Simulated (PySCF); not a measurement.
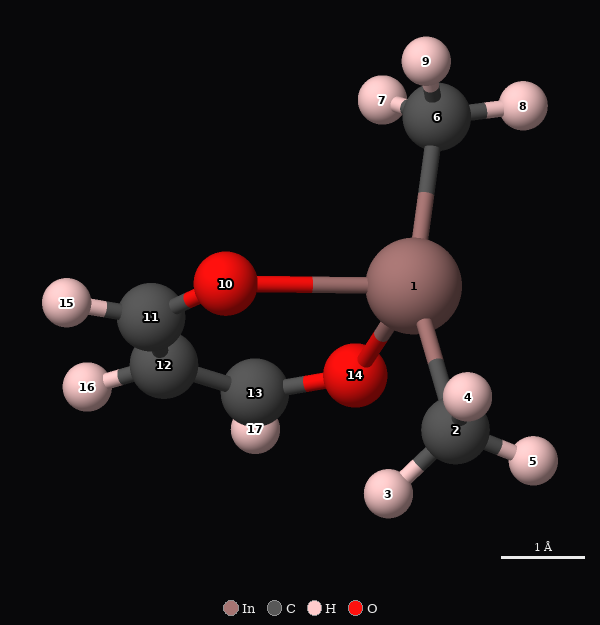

*The structure as given in the input (ball-and-stick view, seen at a tilt; atoms are numbered from 1 in the order of the input). Sticks mark near contacts.*

Bond lengths as drawn: C–C 1.32 to 1.37 Å, C–H 1.05 to 1.15 Å, C–In 2.19 to 2.24 Å, C–O 1.27 to 1.32 Å and In–O 2.25 to 2.32 Å.

**C5H9InO2: geometry relaxation**

- system: C5H9InO2 (InMe2(malonaldehydate))
- method: PBE0-D3(BJ)/def2-SVP geometry optimisation, gas phase (PySCF 2.14.0)

It belongs to a series of runs on one base structure; here: chelate: acac to mda.

Input
```
{"job": {"xc": "PBE0", "basis": "def2-SVP", "d3": "d3bj", "grid": 1, "maxiter": 30, "shake": 0.03, "kind": "geom"}, "charge": 0, "multiplicity": 1}
In     0.970840    -0.101090     0.690580
C      0.149190    -0.074290     2.773650
H     -0.977430     0.023020     2.708700
H      0.685930     0.774990     3.332620
H      0.432750    -1.022780     3.215690
C      2.614060    -0.015800    -0.753310
H      2.235880    -0.162330    -1.740990
H      3.348540    -0.833400    -0.535150
H      3.150690     0.932570    -0.625120
O     -0.440550     1.482740    -0.243910
C     -1.438050     1.269960    -1.004090
C     -1.928680     0.065750    -1.420430
C     -1.549980    -1.152750    -1.086590
O     -0.544350    -1.445800    -0.288880
H     -1.930350     2.147160    -1.417710
H     -2.802080     0.131160    -2.075480
H     -2.004950    -2.019710    -1.469340
```

The first line tells a small driver script what to run in PySCF; the rest is the geometry in Å.

Hardware: 1 CPU thread, shared host.

Launched with:
```bash
OMP_NUM_THREADS=1 python <driver script> task.json out
```

Log
```
step   0  E = -535.88883987  max force = 0.094451
step   1  E = -535.90820029  max force = 0.033518
step   2  E = -535.90282682  max force = 0.041450
step   3  E = -535.91343188  max force = 0.009304
step   4  E = -535.91410113  max force = 0.003054
step   5  E = -535.91420746  max force = 0.001564
step   6  E = -535.91431155  max force = 0.001751
step   7  E = -535.91435846  max force = 0.001088
step   8  E = -535.91437503  max force = 0.000973
step   9  E = -535.91438097  max force = 0.000433
optimisation converged
```

Trajectory as extended XYZ (Å, eV, eV/Å), 10 frames, from step=0 to step=9
```
17
Properties=species:S:1:pos:R:3:forces:R:3 step=0 energy=-14582.27808
In    0.9708   -0.1011    0.6906   -1.2906   0.2155  -0.2263
C     0.1492   -0.0743    2.7736    0.5153   1.3084  -0.6483
H    -0.9774    0.0230    2.7087    1.1997   0.1049   0.1081
H     0.6859    0.7750    3.3326   -1.0431  -1.0499  -0.6128
H     0.4328   -1.0228    3.2157    0.0118  -0.4412   0.3665
C     2.6141   -0.0158   -0.7533    0.7458  -0.6912   1.8699
H     2.2359   -0.1623   -1.7410   -0.4920   0.0671  -1.0124
H     3.3485   -0.8334   -0.5352   -0.4516   0.4225  -0.0994
H     3.1507    0.9326   -0.6251   -0.0968   0.1303  -0.2028
O    -0.4405    1.4827   -0.2439   -0.6514  -0.1884  -0.4630
C    -1.4381    1.2700   -1.0041    2.4280   1.0845   1.4462
C    -1.9287    0.0658   -1.4204   -2.8848   1.7753  -1.9799
C    -1.5500   -1.1527   -1.0866    4.8569  -2.3920   3.6044
O    -0.5444   -1.4458   -0.2889   -1.3432   0.4000  -1.1312
H    -1.9304    2.1472   -1.4177   -0.3114   0.6832  -0.0848
H    -2.8021    0.1312   -2.0755    0.0146   0.0120  -0.0863
H    -2.0050   -2.0197   -1.4693   -1.2072  -1.4410  -0.8480
17
Properties=species:S:1:pos:R:3:forces:R:3 step=1 energy=-14582.80491
In    0.9146   -0.1002    0.6991   -0.4005   0.3346  -0.3555
C     0.2154   -0.0734    2.7039    0.4275  -0.2888  -0.0838
H    -0.8696    0.0460    2.6632   -0.1622   0.0669   0.1270
H     0.7011    0.7442    3.2442   -0.1030   0.1389   0.1856
H     0.4848   -1.0278    3.1794   -0.1253   0.0430   0.1023
C     2.5346   -0.0250   -0.6758    0.2488  -0.2136   0.2297
H     2.1331   -0.1554   -1.6894    0.0380   0.1064  -0.0171
H     3.2506   -0.8318   -0.4601    0.0188   0.0086  -0.0845
H     3.0589    0.9342   -0.5675   -0.0193   0.0426  -0.1621
O    -0.4181    1.4635   -0.2470   -0.0005  -0.5567  -0.1052
C    -1.3889    1.2638   -1.0190   -0.4472   0.9721  -0.1350
C    -1.9787    0.0749   -1.4919    1.0290   0.4077   0.7751
C    -1.4630   -1.1393   -1.0617    0.1703  -1.7236   0.3764
O    -0.5032   -1.4441   -0.2751   -0.5558   0.6879  -0.5902
H    -1.8770    2.1972   -1.3656   -0.0833   0.0748  -0.1213
H    -2.8539    0.1216   -2.1481    0.2440  -0.0696   0.1130
H    -1.9690   -2.0489   -1.4284   -0.2794  -0.0314  -0.2544
17
Properties=species:S:1:pos:R:3:forces:R:3 step=2 energy=-14582.65869
In    0.8623   -0.0902    0.6721   -0.0061   0.2645  -0.3135
C     0.2181   -0.0685    2.6748    0.2650  -0.9463   0.0703
H    -0.8529    0.0673    2.6604   -0.6949   0.0414   0.0700
H     0.6715    0.7360    3.2238    0.3781   0.6791   0.4583
H     0.4667   -1.0217    3.1776   -0.1109   0.1883  -0.0852
C     2.5001   -0.0269   -0.6730   -0.1108   0.0924  -0.4198
H     2.0931   -0.1376   -1.7004    0.2005   0.0429   0.3401
H     3.2102   -0.8298   -0.4692    0.2054  -0.2017  -0.0270
H     3.0206    0.9375   -0.5864   -0.0023   0.0017  -0.0451
O    -0.4033    1.4951   -0.2415    0.7448   1.0379   0.5383
C    -1.3706    1.3574   -1.0133   -0.0973  -2.1314   0.1984
C    -1.8474    0.0675   -1.3869   -1.4449   0.1290  -1.2905
C    -1.4548   -1.2578   -1.0596   -0.2434   1.9472   0.0517
O    -0.5057   -1.4940   -0.2839    0.5410  -1.2622   0.3684
H    -1.8925    2.2770   -1.3868    0.1839  -0.4551   0.0418
H    -2.7003    0.1128   -2.0621   -0.2357  -0.0349  -0.1954
H    -2.0438   -2.1248   -1.4853    0.4277   0.6072   0.2392
17
Properties=species:S:1:pos:R:3:forces:R:3 step=3 energy=-14582.94727
In    0.8723   -0.0897    0.6767   -0.0617   0.2177  -0.1564
C     0.2252   -0.0704    2.7056    0.1312  -0.2475   0.0499
H    -0.8606    0.0660    2.7007   -0.1553   0.0075   0.0476
H     0.6926    0.7472    3.2623    0.0581   0.1405   0.0823
H     0.4738   -1.0208    3.2030   -0.0546   0.0522  -0.0136
C     2.5216   -0.0266   -0.6782    0.0259  -0.0463  -0.0408
H     2.1219   -0.1349   -1.6995    0.0642   0.0174   0.0944
H     3.2374   -0.8337   -0.4783    0.0551  -0.0489  -0.0323
H     3.0440    0.9366   -0.5905   -0.0058   0.0128  -0.0259
O    -0.4056    1.4834   -0.2405    0.1721   0.1450   0.1002
C    -1.3762    1.3032   -1.0126   -0.2327  -0.4784  -0.0013
C    -1.9133    0.0694   -1.4408   -0.0711   0.1045  -0.1675
C    -1.4665   -1.2098   -1.0686   -0.0876   0.4043   0.1140
O    -0.5131   -1.4835   -0.2917   -0.0521  -0.3202  -0.1019
H    -1.8839    2.2229   -1.3819    0.0625  -0.1345  -0.0178
H    -2.7659    0.1177   -2.1203   -0.0153  -0.0118  -0.0069
H    -2.0323   -2.0775   -1.4851    0.1673   0.1859   0.0758
17
Properties=species:S:1:pos:R:3:forces:R:3 step=4 energy=-14582.96548
In    0.8679   -0.0824    0.6712   -0.0763   0.1570  -0.0709
C     0.2305   -0.0743    2.7184    0.0527  -0.0510  -0.0332
H    -0.8593    0.0646    2.7294   -0.0115   0.0022   0.0139
H     0.7046    0.7442    3.2771    0.0044   0.0221   0.0020
H     0.4767   -1.0256    3.2113   -0.0076  -0.0031  -0.0052
C     2.5351   -0.0284   -0.6770    0.0302  -0.0540   0.0790
H     2.1446   -0.1322   -1.6991    0.0051   0.0028  -0.0030
H     3.2502   -0.8392   -0.4793   -0.0016  -0.0030  -0.0067
H     3.0597    0.9336   -0.5880   -0.0059   0.0060  -0.0063
O    -0.4152    1.4841   -0.2503    0.0614   0.0136   0.0720
C    -1.3907    1.2946   -1.0183   -0.0566  -0.0975  -0.0661
C    -1.9320    0.0728   -1.4504    0.0348   0.0801   0.0357
C    -1.4779   -1.1936   -1.0635   -0.0694  -0.0238  -0.0857
O    -0.5231   -1.4855   -0.2974    0.0525  -0.0526   0.0478
H    -1.8879    2.2086   -1.4053    0.0143   0.0051   0.0138
H    -2.7820    0.1167   -2.1322   -0.0176  -0.0159   0.0048
H    -2.0298   -2.0585   -1.4864   -0.0089   0.0120   0.0081
17
Properties=species:S:1:pos:R:3:forces:R:3 step=5 energy=-14582.96837
In    0.8634   -0.0717    0.6638   -0.0579   0.0714  -0.0710
C     0.2349   -0.0730    2.7116    0.0040   0.0036   0.0111
H    -0.8555    0.0685    2.7317    0.0209  -0.0003   0.0086
H     0.7134    0.7437    3.2719   -0.0107  -0.0185  -0.0139
H     0.4801   -1.0272    3.1989    0.0049  -0.0068   0.0005
C     2.5435   -0.0288   -0.6672    0.0347  -0.0417   0.0567
H     2.1631   -0.1298   -1.6930    0.0012  -0.0019  -0.0182
H     3.2532   -0.8434   -0.4645   -0.0086   0.0051   0.0021
H     3.0713    0.9314   -0.5750   -0.0002   0.0002  -0.0007
O    -0.4147    1.4865   -0.2567    0.0332  -0.0416   0.0321
C    -1.3928    1.2896   -1.0213   -0.0804   0.0597  -0.0594
C    -1.9412    0.0723   -1.4503    0.0405   0.0170   0.0329
C    -1.4871   -1.1951   -1.0681    0.0277  -0.0365   0.0398
O    -0.5278   -1.4862   -0.3053   -0.0012  -0.0122  -0.0193
H    -1.8895    2.2034   -1.4070   -0.0027   0.0179  -0.0010
H    -2.7983    0.1169   -2.1235    0.0011   0.0067   0.0023
H    -2.0445   -2.0578   -1.4857   -0.0064  -0.0221  -0.0026
17
Properties=species:S:1:pos:R:3:forces:R:3 step=6 energy=-14582.97120
In    0.8548   -0.0536    0.6481   -0.0239  -0.0105  -0.0289
C     0.2406   -0.0730    2.7005   -0.0358   0.0485   0.0301
H    -0.8495    0.0716    2.7369    0.0302  -0.0023  -0.0026
H     0.7258    0.7381    3.2642   -0.0105  -0.0382  -0.0145
H     0.4864   -1.0326    3.1766    0.0189  -0.0068  -0.0033
C     2.5594   -0.0333   -0.6514    0.0171  -0.0020   0.0041
H     2.1998   -0.1319   -1.6851    0.0024  -0.0067  -0.0150
H     3.2570   -0.8547   -0.4349   -0.0107   0.0036   0.0175
H     3.0946    0.9224   -0.5533    0.0086  -0.0078   0.0052
O    -0.4212    1.4943   -0.2751   -0.0351  -0.0312  -0.0386
C    -1.4069    1.2933   -1.0324    0.0145   0.0900   0.0291
C    -1.9566    0.0740   -1.4472    0.0047  -0.0261   0.0100
C    -1.4962   -1.1930   -1.0672    0.0316  -0.0521   0.0580
O    -0.5289   -1.4853   -0.3151   -0.0115   0.0541  -0.0383
H    -1.9054    2.2059   -1.4184   -0.0036   0.0093  -0.0004
H    -2.8237    0.1130   -2.1085    0.0162   0.0068  -0.0005
H    -2.0584   -2.0557   -1.4773   -0.0130  -0.0286  -0.0116
17
Properties=species:S:1:pos:R:3:forces:R:3 step=7 energy=-14582.97248
In    0.8471   -0.0352    0.6314    0.0159  -0.0559   0.0134
C     0.2435   -0.0695    2.6884   -0.0347   0.0312   0.0106
H    -0.8450    0.0767    2.7385    0.0052  -0.0030  -0.0073
H     0.7349    0.7333    3.2567    0.0087  -0.0119   0.0032
H     0.4925   -1.0349    3.1517    0.0159  -0.0018  -0.0075
C     2.5767   -0.0390   -0.6369   -0.0099   0.0260  -0.0315
H     2.2412   -0.1390   -1.6791    0.0055  -0.0078   0.0033
H     3.2580   -0.8679   -0.3994   -0.0057  -0.0046   0.0216
H     3.1226    0.9101   -0.5327    0.0095  -0.0095   0.0082
O    -0.4290    1.5037   -0.2940   -0.0385  -0.0134  -0.0416
C    -1.4232    1.2979   -1.0397    0.0401   0.0514   0.0331
C    -1.9732    0.0748   -1.4421   -0.0232  -0.0500  -0.0013
C    -1.5053   -1.1923   -1.0660    0.0156   0.0055   0.0175
O    -0.5279   -1.4793   -0.3266    0.0018   0.0444  -0.0187
H    -1.9253    2.2087   -1.4249   -0.0113  -0.0026  -0.0019
H    -2.8470    0.1088   -2.0945    0.0082   0.0088  -0.0027
H    -2.0692   -2.0575   -1.4706   -0.0030  -0.0068   0.0016
17
Properties=species:S:1:pos:R:3:forces:R:3 step=8 energy=-14582.97293
In    0.8455   -0.0263    0.6208    0.0195  -0.0392   0.0165
C     0.2434   -0.0644    2.6782   -0.0185   0.0195   0.0065
H    -0.8447    0.0814    2.7326   -0.0022  -0.0024  -0.0024
H     0.7384    0.7335    3.2497    0.0056  -0.0027   0.0054
H     0.4955   -1.0330    3.1336    0.0045   0.0002  -0.0021
C     2.5900   -0.0445   -0.6267   -0.0076   0.0253  -0.0287
H     2.2721   -0.1490   -1.6740    0.0050  -0.0053   0.0065
H     3.2585   -0.8783   -0.3705   -0.0029  -0.0042   0.0124
H     3.1440    0.8992   -0.5180    0.0062  -0.0068   0.0043
O    -0.4352    1.5089   -0.3075   -0.0262  -0.0018  -0.0405
C    -1.4361    1.3012   -1.0436    0.0422   0.0093   0.0500
C    -1.9860    0.0751   -1.4380   -0.0184  -0.0349  -0.0121
C    -1.5081   -1.1899   -1.0671   -0.0219   0.0111   0.0064
O    -0.5230   -1.4723   -0.3369    0.0149   0.0307  -0.0128
H    -1.9453    2.2101   -1.4240   -0.0042  -0.0019  -0.0035
H    -2.8656    0.1060   -2.0826    0.0023   0.0015  -0.0041
H    -2.0720   -2.0582   -1.4657    0.0015   0.0018  -0.0018
17
Properties=species:S:1:pos:R:3:forces:R:3 step=9 energy=-14582.97309
In    0.8472   -0.0222    0.6127    0.0095  -0.0106   0.0222
C     0.2401   -0.0571    2.6701    0.0074  -0.0053  -0.0124
H    -0.8478    0.0882    2.7239   -0.0090   0.0003   0.0001
H     0.7366    0.7380    3.2438    0.0033   0.0094   0.0046
H     0.4935   -1.0269    3.1224   -0.0064   0.0019   0.0030
C     2.6027   -0.0492   -0.6199   -0.0044   0.0107  -0.0064
H     2.2993   -0.1594   -1.6706    0.0014  -0.0016   0.0056
H     3.2608   -0.8863   -0.3470    0.0018  -0.0033   0.0000
H     3.1632    0.8901   -0.5075    0.0002  -0.0010   0.0003
O    -0.4380    1.5104   -0.3178    0.0006  -0.0012  -0.0162
C    -1.4457    1.3015   -1.0430    0.0088  -0.0126   0.0145
C    -1.9976    0.0741   -1.4335   -0.0082  -0.0097  -0.0053
C    -1.5109   -1.1890   -1.0693   -0.0154   0.0191  -0.0044
O    -0.5173   -1.4657   -0.3483    0.0101   0.0007  -0.0081
H    -1.9607    2.2094   -1.4185   -0.0006  -0.0025  -0.0013
H    -2.8816    0.1041   -2.0719   -0.0031  -0.0011  -0.0001
H    -2.0724   -2.0602   -1.4654    0.0041   0.0066   0.0038
```

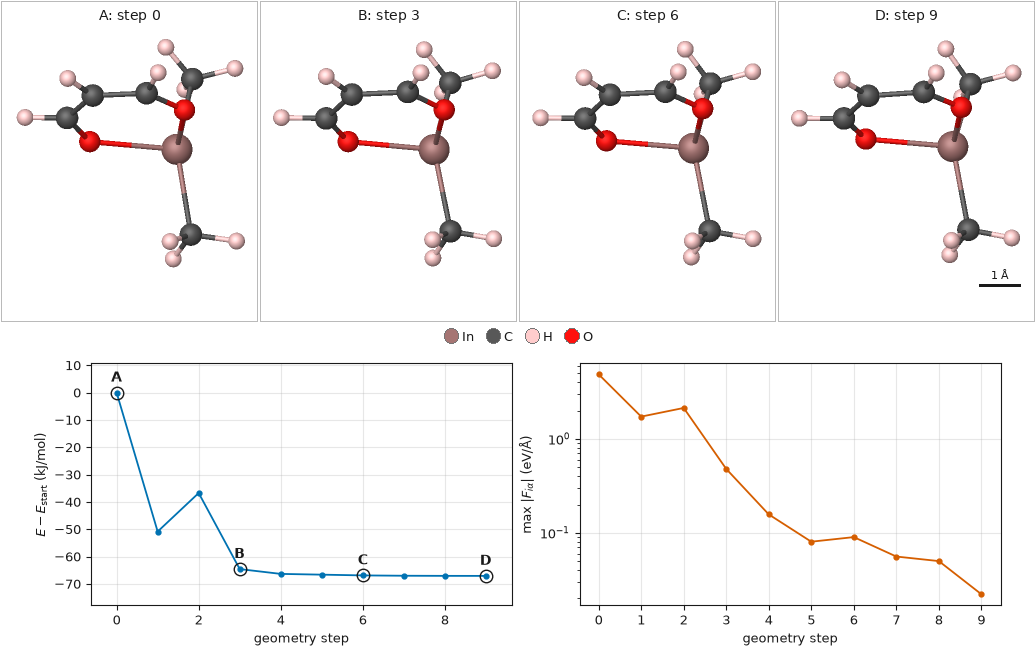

*Frames of the relaxation (ball-and-stick view, seen at a tilt) above the curves, on which the letters mark them (steps are counted from 0).*

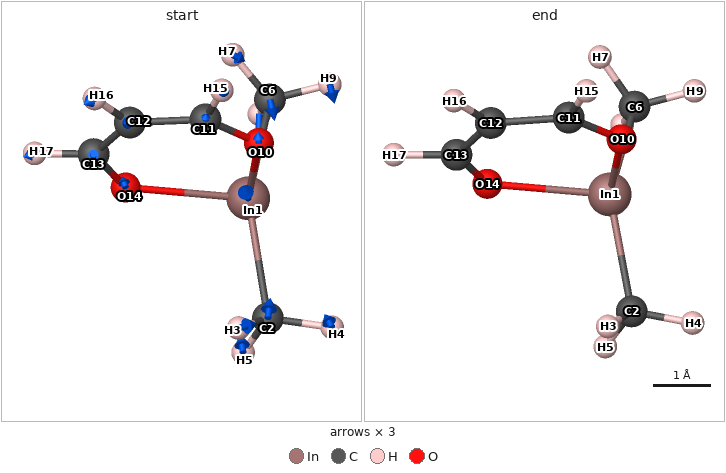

*Before (left) and after (right) the relaxation, at one scale (ball-and-stick view, seen at a tilt). The blue arrows give the displacements, magnified 3 times.*

The atom that moves furthest after the best rigid fit is H8 (0.20 Å). By element the largest moves are H 0.20 Å, In 0.17 Å, C 0.14 Å, O 0.08 Å. Distances before and after: In1–O10 2.318 → 2.206 Å, In1–C2 2.239 → 2.145 Å, C12–C13 1.319 → 1.402 Å, C13–H17 1.051 → 1.110 Å. Among the angles that change: C2–In1–C6 152.7° → 141.5°, C12–C13–H17 123.1° → 116.0°, H3–C2–H4 115.4° → 109.0°. The energy falls by 67.1 kJ/mol in 9 geometry steps. Largest force component: 4.9 eV/Å at the start, 0.022 eV/Å at the end. (Atoms are counted from 1 in the order of the input.)

Results in brief

```json
{"quantity": "outcome", "value": "converged"}
{"quantity": "total energy", "value": "−535.914381 hartree"}
{"quantity": "dipole moment", "value": "0.57 D"}
{"quantity": "point group", "value": "C2"}
{"quantity": "wall time", "value": "2.8 min"}
{"quantity": "peak memory", "value": "0.7 GiB"}
```

Hardware: one thread of Arm Neoverse V1. The machine was shared with other jobs.
